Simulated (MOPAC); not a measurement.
# C3H2O (2-cyclopropen-1-one): MNDO

What is the vertical ionisation energy of C3H2O (2-cyclopropen-1-one) at MNDO? 

Program for the calculation: MOPAC 23.2.5.

4 further runs of the same task are left out: 4 set aside as unsound or not needed.

### Step 1. The system as given

C3H2O: 6 atoms, total charge 0, spin state singlet. SMILES: `O=c1cc1`. The shape was relaxed beforehand at MNDO.

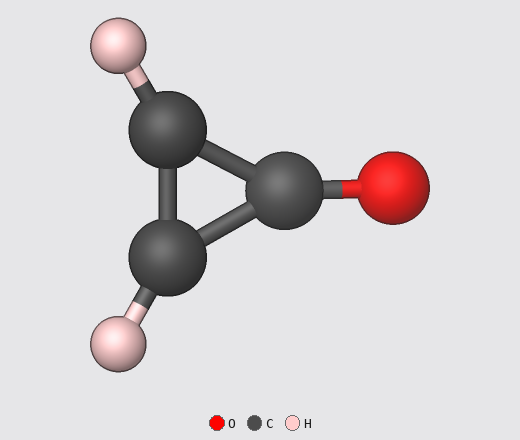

Viewed from a chosen angle; oxygen red, carbon dark grey, hydrogen pink.

### Step 2. Vibrational wavenumbers at MNDO

c3h2o.mop

```
mndo force thermo threads=1 aux(precision=6)
job C3H2O

O -0.002749 1 -1.877765 1 0.860174 1
C 0.002822 1 -0.780491 1 0.358683 1
C 0.602893 1 0.259932 1 -0.479242 1
C -0.585121 1 0.539013 1 0.118065 1
H 1.402656 1 0.571838 1 -1.108206 1
H -1.379779 1 1.225465 1 0.290728 1
```

Command:

```console
$ mopac c3h2o.mop
```

c3h2o.out:

```text
MOPAC v23.2.5
MNDO CALCULATION RESULTS
[...]
           Empirical Formula: C3 H2 O  =     6 atoms
      MOLECULAR POINT GROUP   :   C2v
[...]
 DIPOLE           X         Y         Z       TOTAL
 POINT-CHG.     2.353    -0.000    -0.000     2.353
 HYBRID         0.765     0.000     0.000     0.765
 SUM            3.118     0.000     0.000     3.118
          GRADIENT NORM =   0.01168
[...]
          ZERO POINT ENERGY      25.994 KCAL/MOL
[...]
 FREQUENCY           481.70         O 1 -- C 2         +22.2% (100.2%)      0.0%
[...]
 FREQUENCY           506.95         O 1 -- C 2         +36.6% ( 94.7%)      0.0%
[...]
 FREQUENCY          1715.99         C 3 -- C 4         +45.6% (104.3%)    100.0%
[...]
 FREQUENCY          2343.60         O 1 -- C 2         +44.2% ( 93.6%)    100.0%
[...]
 FREQUENCY          3559.25         C 3 -- H 5         +48.8% ( 70.9%)    100.0%
[...]
 FREQUENCY          3580.42         C 4 -- H 6         +47.3% ( 70.4%)    100.0%
[...]
   TEMP. (K)   PARTITION FUNCTION   H.O.F.    ENTHALPY  HEAT CAPACITY ENTROPY
                                   KCAL/MOL   CAL/MOLE    CAL/K/MOL  CAL/K/MOL
 298.00  VIB.     0.1280D+01                   435.0558     4.8954     1.9505
         ROT.     0.1133D+05                   888.2803     2.9808    21.5310
         INT.     0.1450D+05                  1323.3361     7.8762    23.4815
         TRA.     0.3841D+27                  1480.4672     4.9680    37.8817
         TOT.                       45.620    2803.8032    12.8442    61.3632
 200.00  VIB.     0.1066D+01                    98.3069     2.0393     0.6182
         ROT.     0.6227D+04                   596.1613     2.9808    20.3423
[...]
           FORCE CONSTANT IN CARTESIAN COORDINATES (Millidynes/A)
    ATOM   CHEMICAL       X               Y               Z
   NUMBER   SYMBOL  FORCE CONSTANT  FORCE CONSTANT  FORCE CONSTANT
      1       O       19.278196        0.591103        0.402684
      2       C       26.920635        2.929164        1.615156
      3       C        7.578264       16.459053        1.522779
      4       C        7.578672       16.458645        1.522779
      5       H        2.233688        5.292927        0.383008
      6       H        2.233917        5.292699        0.383008
[...]
 * JOB ENDED NORMALLY *
[...]
```

Run time: 0.06 s. Hardware: 1 thread of Arm Neoverse N1, shared host.

### Step 3. The doublet cation: a single-point energy at MNDO

run.mop

```
MNDO DISP 1SCF DOUBLET CHARGE=1 AUX(PRECISION=6) THREADS=1
C3H2O charge 1

O     -0.002749 1    -1.877765 1     0.860174 1
C      0.002822 1    -0.780491 1     0.358683 1
C      0.602893 1     0.259932 1    -0.479242 1
C     -0.585121 1     0.539013 1     0.118065 1
H      1.402656 1     0.571838 1    -1.108206 1
H     -1.379779 1     1.225465 1     0.290728 1
```

Command:

```console
$ mopac run.mop
```

run.out:

```text
MOPAC v23.2.5
MNDO CALCULATION RESULTS

 *  MNDO       - The MNDO Hamiltonian to be used
 *  DOUBLET    - SPIN STATE DEFINED AS A DOUBLET
 *
 *
 *
 *                 CHARGE ON SYSTEM = +1
 *
 *
 *
 *  1SCF       - DO 1 SCF AND THEN STOP
 *  THREADS=1  - MULTI-THREADING NOT USED
 *  AUX        - OUTPUT AUXILIARY INFORMATION
 *  DISP       - PRINT DISPERSION AND HYDROGEN BOND ENERGIES
MNDO DISP 1SCF DOUBLET CHARGE=1 AUX(PRECISION=6) THREADS=1
 C3H2O charge 1

   ATOM   CHEMICAL          X               Y               Z
  NUMBER   SYMBOL      (ANGSTROMS)     (ANGSTROMS)     (ANGSTROMS)

     1       O         -0.00274900  *  -1.87776500  *   0.86017400  *
     2       C          0.00282200  *  -0.78049100  *   0.35868300  *
     3       C          0.60289300  *   0.25993200  *  -0.47924200  *
     4       C         -0.58512100  *   0.53901300  *   0.11806500  *
     5       H          1.40265600  *   0.57183800  *  -1.10820600  *
     6       H         -1.37977900  *   1.22546500  *   0.29072800  *

          CARTESIAN COORDINATES

    NO.       ATOM           X           Y           Z

     1         O         -0.0027     -1.8778      0.8602
     2         C          0.0028     -0.7805      0.3587
     3         C          0.6029      0.2599     -0.4792
     4         C         -0.5851      0.5390      0.1181
     5         H          1.4027      0.5718     -1.1082
     6         H         -1.3798      1.2255      0.2907

           Empirical Formula: C3 H2 O  =     6 atoms

      MOLECULAR POINT GROUP   :   C2v

 DOUBLET STATE CALCULATION

          UHF CALCULATION, NO. OF ALPHA ELECTRONS =   10
                           NO. OF BETA  ELECTRONS =    9

 -------------------------------------------------------------------------------
 MNDO DISP 1SCF DOUBLET CHARGE=1 AUX(PRECISION=6) THREADS=1
 C3H2O charge 1

     1SCF WAS SPECIFIED, SO BFGS WAS NOT USED
     SCF FIELD WAS ACHIEVED

                              MNDO CALCULATION

          FINAL HEAT OF FORMATION =        264.77429 KCAL/MOL =    1107.81563 KJ/MOL

          TOTAL ENERGY            =     -16627.44106 KCAL/MOL = ELECTRONIC ENERGY + CORE-CORE REPULSION
          ENERGY OF ATOMS         =      16892.21535 KCAL/MOL
                              SUM =        264.77429 KCAL/MOL
          DISPERSION ENERGY       =          0.00000 KCAL/MOL
                              SUM =        264.77429 KCAL/MOL = FINAL HEAT OF FORMATION

          TOTAL ENERGY            =       -721.03409 EV
          ELECTRONIC ENERGY       =      -1814.88364 EV
          CORE-CORE REPULSION     =       1093.84956 EV
          COSMO AREA              =         89.04 SQUARE ANGSTROMS
          COSMO VOLUME            =         71.63 CUBIC ANGSTROMS

          IONIZATION POTENTIAL    =         17.705721 EV
          ALPHA SOMO LUMO (EV)    =        -18.026 -6.714
          BETA  SOMO LUMO (EV)    =        -17.706 -8.882
          NO. OF ALPHA ELECTRONS  =         10
          NO. OF BETA  ELECTRONS  =          9
          MOLECULAR WEIGHT        =         54.0482         POINT GROUP:  C2v

          MOLECULAR DIMENSIONS (Angstroms)

            Atom       Atom       Distance
            H     6    O     1     3.44246
            H     5    O     1     2.82186
            C     4    C     2     0.00003

          SCF CALCULATIONS        =          1

          WALL-CLOCK TIME         =      0.008 SECONDS
          COMPUTATION TIME        =      0.012 SECONDS

   ATOM   CHEMICAL          X               Y               Z
  NUMBER   SYMBOL      (ANGSTROMS)     (ANGSTROMS)     (ANGSTROMS)

     1       O         -0.00274900  *  -1.87776500  *   0.86017400  *
     2       C          0.00282200  *  -0.78049100  *   0.35868300  *
     3       C          0.60289300  *   0.25993200  *  -0.47924200  *
     4       C         -0.58512100  *   0.53901300  *   0.11806500  *
     5       H          1.40265600  *   0.57183800  *  -1.10820600  *
     6       H         -1.37977900  *   1.22546500  *   0.29072800  *

                             CARTESIAN COORDINATES

   1    O       -0.002749000    -1.877765000     0.860174000
   2    C        0.002822000    -0.780491000     0.358683000
   3    C        0.602893000     0.259932000    -0.479242000
   4    C       -0.585121000     0.539013000     0.118065000
   5    H        1.402656000     0.571838000    -1.108206000
   6    H       -1.379779000     1.225465000     0.290728000

           Empirical Formula: C3 H2 O  =     6 atoms

      MOLECULAR POINT GROUP   :   C2v

          ALPHA EIGENVALUES
 -52.78865 -46.66124 -29.38243 -28.28379 -24.61693 -23.72874 -23.09547 -21.13099
 -18.37475 -18.02628  -6.71445  -6.61044  -4.61095  -4.45368  -2.65039  -1.95207
  -1.74570  -0.98212

           BETA EIGENVALUES
 -51.57195 -45.62925 -28.96983 -27.59912 -24.14684 -22.65471 -21.30748 -20.97641
 -17.70572  -8.88168  -6.57190  -6.52213  -4.32634  -3.78124  -2.37687  -1.76532
  -1.65808  -0.49721

              NET ATOMIC CHARGES AND DIPOLE CONTRIBUTIONS

  ATOM NO.   TYPE          CHARGE      No. of ELECS.   s-Pop       p-Pop
    1          O           0.172934        5.8271     1.88166     3.94540
    2          C           0.132268        3.8677     1.22615     2.64158
    3          C           0.125615        3.8744     1.26211     2.61228
    4          C           0.125621        3.8744     1.26210     2.61228
    5          H           0.221780        0.7782     0.77822
    6          H           0.221782        0.7782     0.77822
 DIPOLE           X         Y         Z       TOTAL
 POINT-CHG.     0.014     2.830    -1.294     3.112
 HYBRID        -0.001    -0.157     0.072     0.173
 SUM            0.014     2.673    -1.222     2.939

          ATOMIC ORBITAL ELECTRON POPULATIONS

     Atom    s        px        py        pz
    1  O   1.88166   1.29968   1.22183   1.42389
    2  C   1.22615   0.97924   0.85553   0.80681
    3  C   1.26211   0.94438   0.80270   0.86520
    4  C   1.26210   0.94462   0.79162   0.87603
    5  H   0.77822
    6  H   0.77822

                    (SZ)    =    0.500000
                    (S**2)  =    0.777629

          ATOMIC ORBITAL SPIN POPULATIONS

    Atom   Total    s     px     py     pz
         Atomic
    1  O  0.7626  0.011  0.539  0.039  0.173
    2  C -0.1527 -0.024 -0.057 -0.029 -0.043
    3  C  0.1772  0.023 -0.001  0.128  0.028
    4  C  0.1771  0.023 -0.002  0.140  0.016
    5  H  0.0178  0.018
    6  H  0.0178  0.018

 *                    *
 * JOB ENDED NORMALLY *
 *                    *

 TOTAL JOB TIME:             0.02 SECONDS

 == MOPAC DONE ==
```

It took 0.04 s on 1 thread of Arm Neoverse N1, shared host.

### Step 4. Results

At MNDO:

```
                                          quantity           value
                    run 2, MNDO: heat of formation   45.6 kcal/mol
           run 2, MNDO: lowest harmonic wavenumber        482 cm⁻¹
          run 2, MNDO: highest harmonic wavenumber       3580 cm⁻¹
                    run 2, MNDO: zero-point energy    108.8 kJ/mol
                      doublet cation: total energy    -26.49751 Eh
        doublet cation: HOMO energy (over α and β)       -17.71 eV
        doublet cation: LUMO energy (over α and β)        -8.88 eV
                 doublet cation: heat of formation  264.8 kcal/mol
                              doublet cation: ⟨S²⟩           0.778
vertical ionisation energy (to the doublet cation)        9.503 eV
```

The vertical ionisation energy comes to 9.50 eV (917 kJ/mol). All 12 modes (run 2, MNDO) are real, so the shape is a minimum at this level.
